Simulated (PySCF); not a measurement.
## Excited-state calculation of C₅H₉O₂P

System: C₅H₉O₂P.
Method: TDA PBE0/cc-pVDZ, vertical, gas phase, core orbitals frozen in the response (PySCF 2.14.0).

The geometry comes from this level: GFN2-xTB. It belongs to a series of runs on one base structure; here: PBE0/cc-pVDZ; 3 states, TDA.

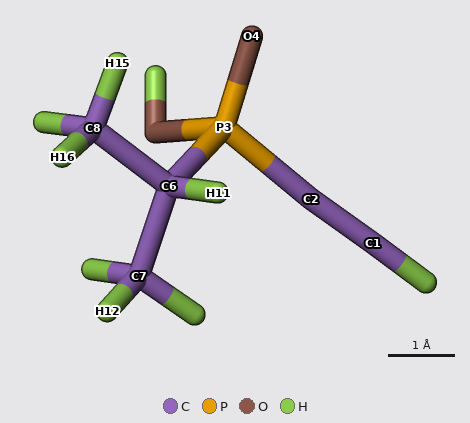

The structure as given in the input (stick view, seen at a tilt; atoms are numbered from 1 in the order of the input). Bond lengths as drawn: C–C 1.20 to 1.52 Å, C–H 1.05 to 1.10 Å, C–P 1.78 to 1.84 Å, H–O 0.96 Å and O–P 1.47 to 1.61 Å.

Key numbers

```json
{"quantity": "outcome", "value": "converged"}
{"quantity": "total energy", "value": "−687.204196 hartree"}
{"quantity": "HOMO", "value": "−7.82 eV"}
{"quantity": "LUMO", "value": "−0.05 eV"}
{"quantity": "dipole moment", "value": "2.55 D"}
{"quantity": "mean polarisability", "value": "74.35 a.u."}
{"quantity": "lowest singlet excitation", "value": "6.19 eV"}
{"quantity": "hardware", "value": "1 CPU thread, shared host"}
{"quantity": "wall time", "value": "30 s"}
{"quantity": "peak memory", "value": "0.75 GiB"}
```

Settings noted for this run: PBE0/cc-pVDZ; 3 states, TDA.

The input
```
{"job": {"kind": "uv", "xc": "PBE0", "basis": "cc-pVDZ", "nstates": 3, "ntriplets": 5, "tda": true}, "charge": 0, "multiplicity": 1}
C      2.082047    -1.164788    -2.292213
C      1.668685    -0.591456    -1.322391
P      1.152188     0.213614     0.181605
O      2.119712     0.118855     1.279312
O      0.920199     1.743786    -0.268619
C     -0.543697    -0.424560     0.490570
C     -1.435535    -0.156146    -0.710356
C     -1.054987     0.230224     1.765407
H      2.431152    -1.655365    -3.154856
H      1.598495     2.273327     0.155218
H     -0.438307    -1.503878     0.646751
H     -2.435215    -0.549992    -0.535191
H     -1.025798    -0.624469    -1.603340
H     -1.508463     0.914504    -0.887675
H     -0.344987     0.073605     2.575731
H     -2.017213    -0.187076     2.056922
H     -1.175274     1.301845     1.613215
```

The first line tells a small driver script what to run in PySCF; the rest is the geometry in Å.

Command:
```bash
OMP_NUM_THREADS=1 python <driver script> task.json out
```

What the program printed
```
coarse grid: 14808 points
cycle   1  E = -686.9637323382  dE =  1.390e+00  |g| = 1.059e+00  |ddm| = 7.914e+00
cycle   2  E = -686.4479552363  dE =  5.158e-01  |g| = 1.893e+00  |ddm| = 4.260e+00
cycle   3  E = -687.1636774901  dE = -7.157e-01  |g| = 3.500e-01  |ddm| = 2.851e+00
cycle   4  E = -687.1891454341  dE = -2.547e-02  |g| = 9.127e-02  |ddm| = 5.924e-01
cycle   5  E = -687.1903047469  dE = -1.159e-03  |g| = 4.379e-02  |ddm| = 1.650e-01
cycle   6  E = -687.1907331895  dE = -4.284e-04  |g| = 1.575e-02  |ddm| = 7.719e-02
cycle   7  E = -687.1907928616  dE = -5.967e-05  |g| = 4.004e-03  |ddm| = 2.404e-02
cycle   8  E = -687.1907965265  dE = -3.665e-06  |g| = 9.211e-04  |ddm| = 6.090e-03
final grid: 138736 points
cycle   9  E = -687.2041677047  dE = -2.323e-05  |g| = 1.074e-02  |ddm| = 6.595e-02
cycle  10  E = -687.2041394296  dE =  2.828e-05  |g| = 1.567e-02  |ddm| = 4.189e-02
cycle  11  E = -687.2041950179  dE = -5.559e-05  |g| = 2.678e-03  |ddm| = 2.469e-02
cycle  12  E = -687.2041964504  dE = -1.432e-06  |g| = 3.737e-04  |ddm| = 4.086e-03
cycle  13  E = -687.2041964740  dE = -2.365e-08  |g| = 1.772e-04  |ddm| = 7.107e-04
cycle  14  E = -687.2041964801  dE = -6.053e-09  |g| = 7.642e-05  |ddm| = 2.799e-04
cycle  15  E = -687.2041964815  dE = -1.421e-09  |g| = 1.930e-05  |ddm| = 1.147e-04
cycle  16  E = -687.2041964816  dE = -7.685e-11  |g| = 4.025e-06  |ddm| = 2.994e-05
```

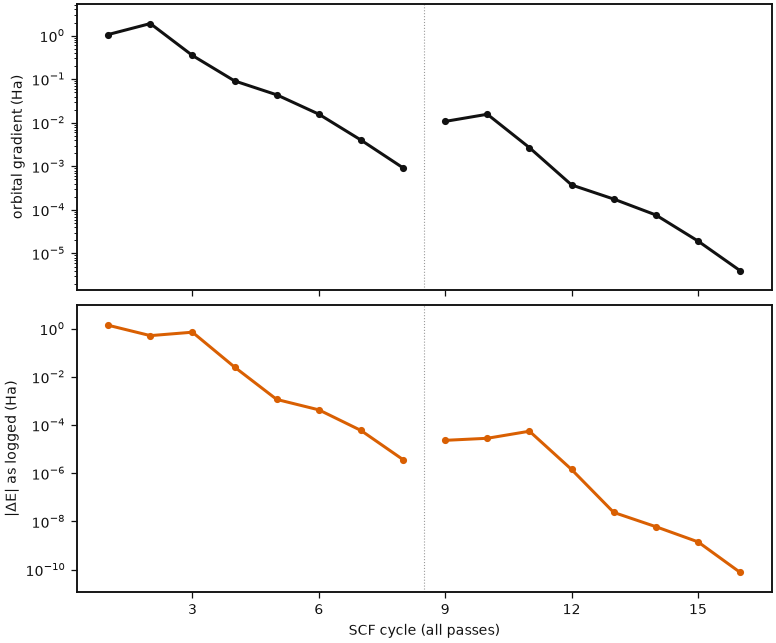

Convergence of the self-consistent field: orbital gradient and size of the energy change against the SCF cycle. The dotted line marks the change from a coarse to the final integration grid. The first 8 cycles use a coarse grid, the final grid takes over at cycle 9, and the field converges after 16 cycles in all.

```
converged SCF energy = -687.2041964816

Static polarisability (au): isotropic 74.350, principal 57.676 69.161 96.214

Singlet excitations
state   eV       nm        f      main configurations
  1   6.1851    200.5   0.00048   H-1->L 0.36, H-1->L+1 0.17, H->L 0.15
  2   6.4045    193.6   0.00809   H->L 0.50, H->L+1 0.22, H-1->L+1 0.14
  3   6.5293    189.9   0.00113   H-2->L 0.55, H-2->L+1 0.17, H->L 0.13

Triplet excitations (Tamm-Dancoff, eV): 5.0138 5.5171 5.5291 6.1512 6.2325
```

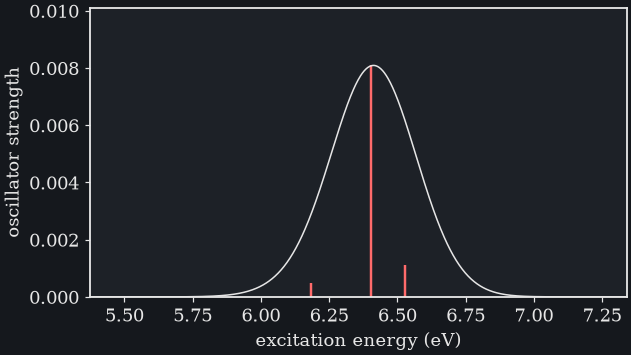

Computed excitations as sticks (degenerate states added up, dark ones marked on the axis), with a Gaussian envelope of 0.35 eV full width at half maximum, scaled to the tallest. Of the 3 states the lowest lies at 6.19 eV (f = 0.000); the strongest line is at 6.40 eV, or 194 nm (f = 0.008).

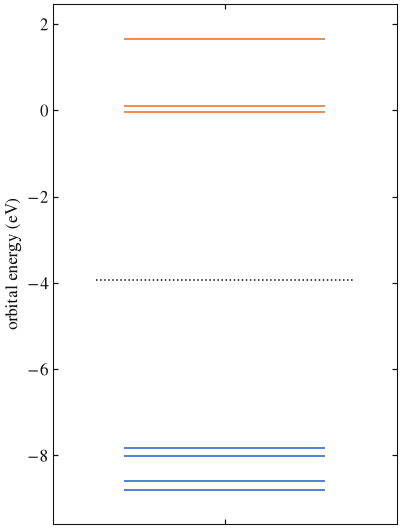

Orbital energies near the frontier; the dotted line parts filled from empty levels, and levels within 0.02 eV of each other stand side by side. Highest filled −7.82 eV, lowest empty −0.05 eV, 7.77 eV apart.

Hardware: one thread of Arm Neoverse V1. The machine was shared with other jobs.
